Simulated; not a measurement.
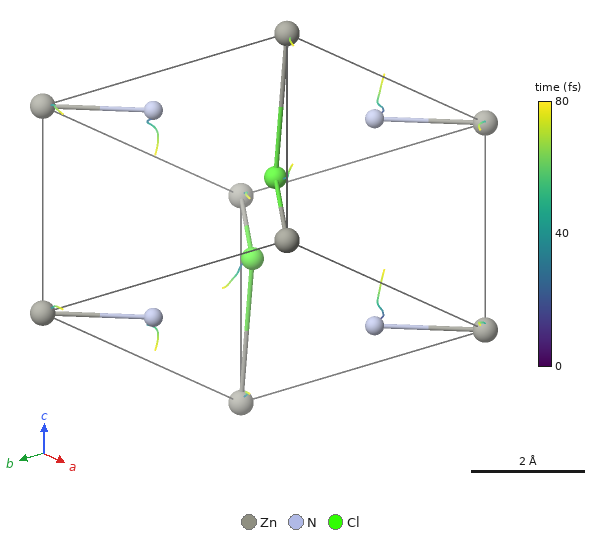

A Born-Oppenheimer molecular dynamics run of a 5-atom cell of ZnN₂Cl₂, 80 fs long. Lines trace each atom's path, coloured by time; spheres stand at the starting positions. Seen from a free direction in the simulation cell.

Method: DFT, PAW plane waves, PBE. Settings: plane-wave cutoff 420 eV; k-point mesh 3 × 3 × 4; cold smearing 0.15 eV; Langevin thermostat and barostat (NPT); set temperature 900 K; time step 2 fs; target pressure 1 GPa.

The input:
```yaml
crystal:
  lattice:
    - [3.951864, 3.951864, 0.0]
    - [3.951864, -3.951864, 0.0]
    - [0.0, 0.0, -3.951864]
  atoms:
    - { symbol: Zn, position: [0.0, 0.0, 0.0] }
    - { symbol: "N", position: [0.25, 0.75, 0.0] }
    - { symbol: "N", position: [0.75, 0.25, 0.0] }
    - { symbol: Cl, position: [0.25, 0.25, 0.5] }
    - { symbol: Cl, position: [0.75, 0.75, 0.5] }
kpoints:
  mp_grid: { grid: [3, 3, 4] }
magnetization:
  spin_polarized: false
scf:
  occupations: { method: cold, width: 0.15 }
hamiltonian:
  pseudopotentials: { kind: paw }
  xc: pbe
basis:
  ecutwfc: 420
md:
  timestep: 2.0
  n_steps: 40
  ensemble: npt_langevin
  temperature: 900.0
  initial_velocities: maxwell_boltzmann
  seed: 630597
  pressure: 1.0
```

Command:
```bash
dft run input.yaml --threads 2 --pin off --max-ram 2560MiB --backend cpu --events-out ev --progress --plain --runs-dir out
```

**How do the atoms move?**

Root-mean-square distances from the starting positions over the second half, with the common drift of all atoms taken out: N 0.55 Å, Cl 0.45 Å, Zn 0.16 Å. The run lasts only 80 fs, too short to tell vibration from diffusion. Bond changes: one Cl–N bond forms at about 72 fs.

Limits of the set-up: the k-point mesh may be coarse for a cell with partly filled bands.

The run behind this (5 atoms in its input) needed 71 s (wall time) on 2 threads (processor not recorded). The program was a development build.
